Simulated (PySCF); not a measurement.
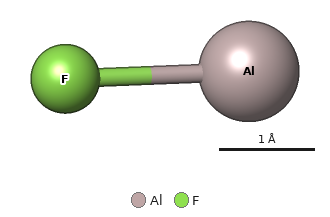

Fig. 1: The structure (ball-and-stick view, seen at a tilt). Sticks mark near contacts.

# Single-point calculation of AlF

System: AlF.
Method: RKS-based PBE0, Al def2-TZVPD, F def2-TZVPD; non-relativistic Hamiltonian; density fitting (PySCF 2.14.0).

## Input file
```python
from pyscf import gto, scf, dft
mol = gto.M(atom='''
Al     0.000000     0.000000     0.000000
F      0.000000     0.000000     1.995000''',
    basis={'Al': 'def2-TZVPD', 'F': 'def2-TZVPD'},
    charge=0, spin=0)
mf = dft.RKS(mol, xc='PBE0')
mf.grids.atom_grid = (50, 194)
aux = {'Al': 'def2-universal-JKFIT', 'F': 'def2-universal-JKFIT'}
mf = mf.density_fit(auxbasis=aux)
mf.conv_tol = 1e-08
mf.diis_space = 10
mf.max_cycle = 60
mf.init_guess = 'minao'
mf.verbose = 4
mf.kernel()
```

The script is an equivalent of the set-up of the self-consistent field. The run itself was carried out by a driver, which started from the orbitals of the step before it where there was one and computed the further properties.

Hardware: 2 threads of Arm Neoverse V1, 24 GiB of memory available, shared host.

Launch command:
```bash
OMP_NUM_THREADS=2 python axn.py task.json out
```

## Log
```
init E= -341.933248514185
  HOMO = -0.268372129520593  LUMO = -0.0625467669942572  gap/eV = 5.60079
cycle= 1 E= -342.038959889812  delta_E= -0.106  |g|= 0.729  |ddm|= 0.738
  HOMO = -0.146848652833342  LUMO = -0.0663519602976145  gap/eV = 2.19043
cycle= 2 E= -340.291012507008  delta_E= 1.75  |g|= 3.09  |ddm|=  1.6
  HOMO = -0.282581406285608  LUMO = -0.0720058546576273  gap/eV = 5.73005
cycle= 3 E= -342.144046826391  delta_E= -1.85  |g|= 0.138  |ddm|= 1.28
  HOMO = -0.287086208950102  LUMO = -0.0732574360593447  gap/eV = 5.81858
cycle= 4 E= -342.145615166448  delta_E= -0.00157  |g|= 0.0564  |ddm|= 0.074
  HOMO = -0.28525908107558  LUMO = -0.070000711922875  gap/eV = 5.85748
cycle= 5 E= -342.146249916565  delta_E= -0.000635  |g|= 0.00596  |ddm|= 0.031
  HOMO = -0.285262101679756  LUMO = -0.0698220181435021  gap/eV = 5.86242
cycle= 6 E= -342.146256653988  delta_E= -6.74e-06  |g|= 0.000808  |ddm|= 0.00418
  HOMO = -0.285341790481262  LUMO = -0.0698821686594376  gap/eV = 5.86295
cycle= 7 E= -342.146256727679  delta_E= -7.37e-08  |g|= 0.000271  |ddm|= 0.000872
  HOMO = -0.285328119536743  LUMO = -0.0698800733784019  gap/eV = 5.86264
cycle= 8 E= -342.14625673887  delta_E= -1.12e-08  |g|= 6.09e-05  |ddm|= 0.000171
  HOMO = -0.285327889512715  LUMO = -0.0698815057767815  gap/eV = 5.86259
cycle= 9 E= -342.146256739597  delta_E= -7.27e-10  |g|= 4.86e-06  |ddm|= 4.42e-05
  HOMO = -0.285328012623772  LUMO = -0.0698820406878015  gap/eV = 5.86258
Extra cycle  E= -342.146256739592  delta_E= 4.77e-12  |g|= 7.75e-06  |ddm|= 7.67e-06
converged SCF energy = -342.146256739592
```

## Key numbers

```tsv
quantity	value
outcome	converged
SCF energy	−342.146257 hartree
wall time	1.1 s (CPU time 1.8 s)
peak memory	0.29 GiB
```
